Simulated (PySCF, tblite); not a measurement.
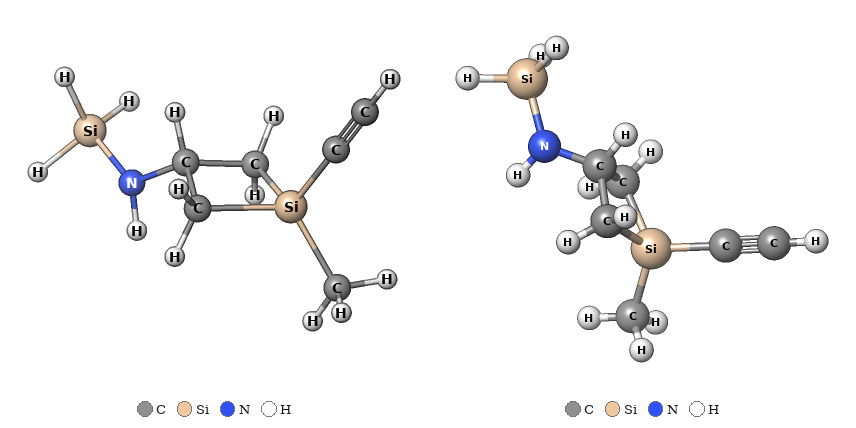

Both panels show the same species.

Computed geometry: GFN2-xTB optimisation. A GFN2-xTB frequency run at this geometry shows a minimum.

What does the picture show?

Formula C6H13NSi2. Its SMILES string is `C#C[Si@]1(C)C[C@@H](N[SiH3])C1`. Independent rings (smallest set): 1 of 4 members. Among its groups: alkyne, Si–H bond, Si–N bond. This geometry has C1 symmetry. Coordination, clear cases only: 2 C linear; 2 C tetrahedral; 1 Si tetrahedral.

More results for the same structure follow; atom numbers are the same in all pictures, views and colours differ.

**Shape**

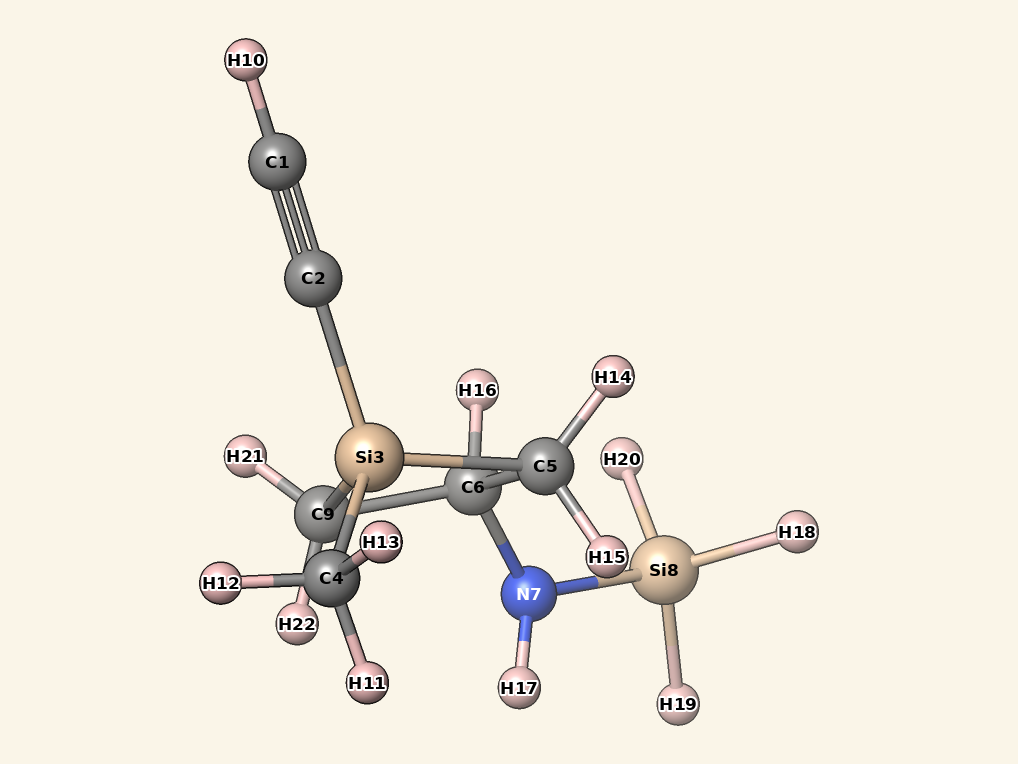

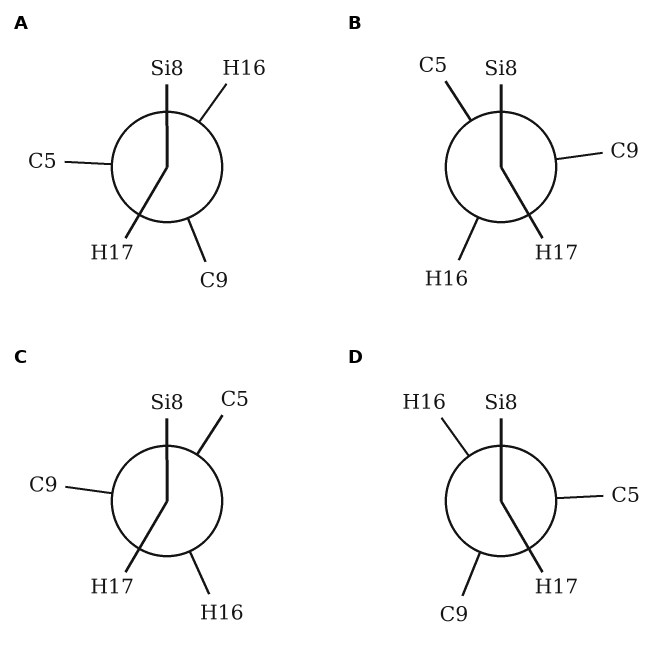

Atoms fade into the background with distance from the viewer. Bonds that would overlap in a projection are set slightly apart. A GFN2-xTB frequency run at this geometry shows a minimum.

**Which Newman projection shows the view along N7–C6, with N7 in front?**

A. The torsion angle Si8–N7–C6–C5 is −87°, about perpendicular.

**Ring current**

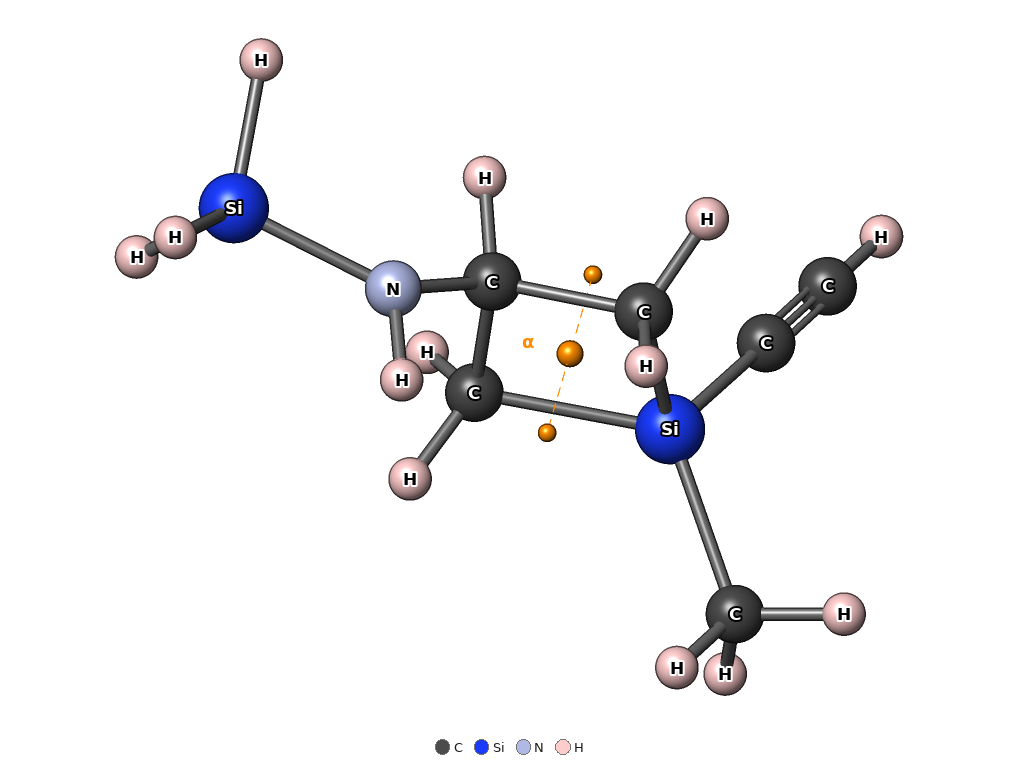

The small points mark where nucleus-independent chemical shifts (NICS) were computed: at the centre of each lettered ring and 1 Å above and below it. A GFN2-xTB frequency run at this geometry shows a minimum. Level of theory: GIAO PBE0/pcSseg-1 NMR shielding, non-relativistic, gas phase (PySCF 2.14.0).

Give NICS(0), NICS(1) and the out-of-plane component NICS(1)zz for each ring (means of the two sides).

```tsv
ring	members	NICS(0)	NICS(1)	NICS(1)zz
α	C3Si	−0.6	−1.5	3.9
```

Values in ppm.

**Quadrupole coupling**

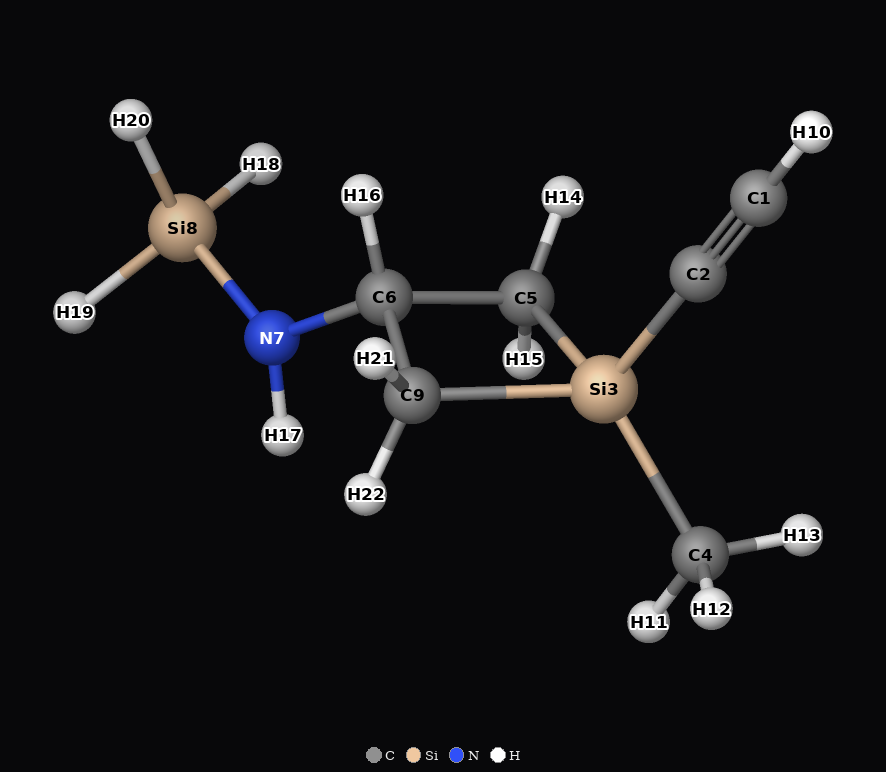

A GFN2-xTB frequency run at this geometry shows a minimum. Electric field gradients from the ground-state density, PBE0/pcSseg-1 (PySCF 2.14.0), non-relativistic apart from any core potentials.

Give the largest field-gradient component, the quadrupole coupling constant and the asymmetry for 14N at N7 (Q = 20.44 mb), 2H at H10 (Q = 2.86 mb), 2H at H11 (Q = 2.86 mb).

```csv
atom,V_zz (a.u.),e²qQ/h (MHz),η
N7,−1.025,−4.92,0.37
H10,0.388,0.261,0.00
H11,0.326,0.219,0.01
```

**Electronic properties**

A GFN2-xTB frequency run at this geometry shows a minimum. Method: PBE0/pcSseg-1, gas phase (PySCF 2.14.0).

**Give the dipole moment at this level.**

1.39 D.

**Give the HOMO energy (Kohn–Sham orbital) at this level.**

−6.54 eV.

**What is the HOMO–LUMO gap?**

6.56 eV.

**NMR shielding**

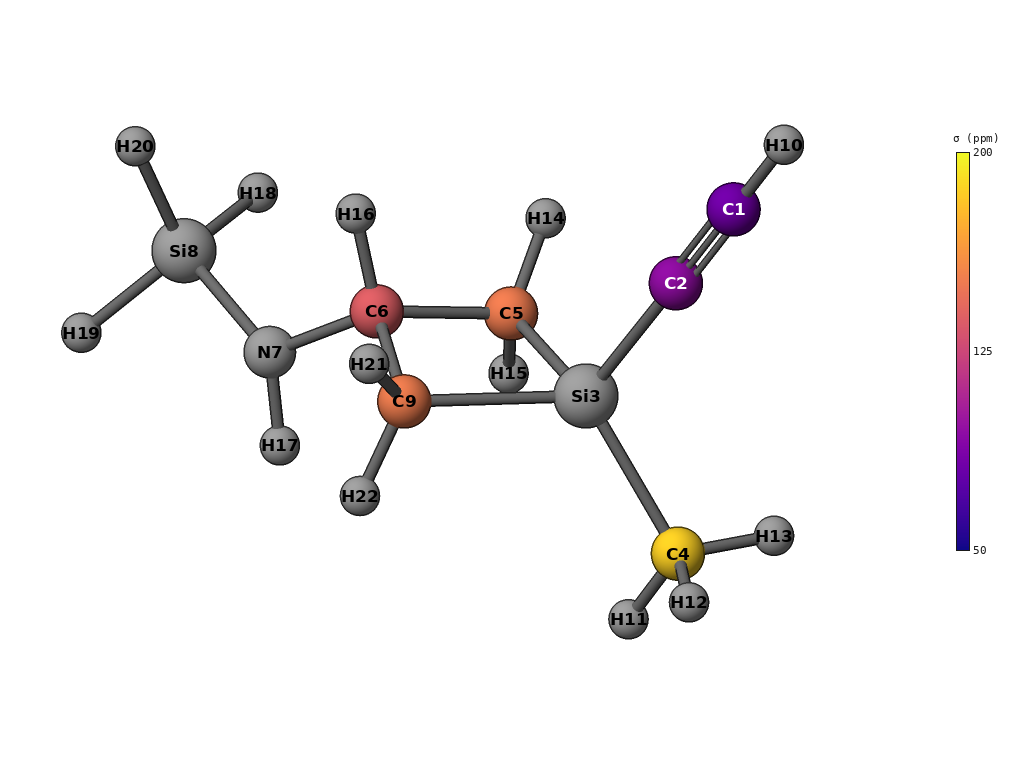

Atoms are coloured by their isotropic NMR shieldings (C only, the others grey). A GFN2-xTB frequency run at this geometry shows a minimum. Properties computed with GIAO PBE0/pcSseg-1 NMR shielding, non-relativistic, gas phase (PySCF 2.14.0).

List the isotropic NMR shieldings of the C atoms.

| atom | σ (ppm) |
| --- | --- |
| C1 | 83.0 |
| C2 | 95.3 |
| C4 | 185.5 |
| C5 | 151.8 |
| C6 | 137.6 |
| C9 | 152.3 |

The geometry is semi-empirical. Around Si such bond lengths and angles can be off by a tenth of an ångström or more and by several degrees, and values that hang on the shape move with them.

Wall times with 22 atoms in the input: PBE0/pcSseg-1 NMR shielding in PySCF, 2.6 min, on one thread of Intel Xeon at 2.5 GHz. Time covers all that its run computed. The hosts were shared, so the times are rough.
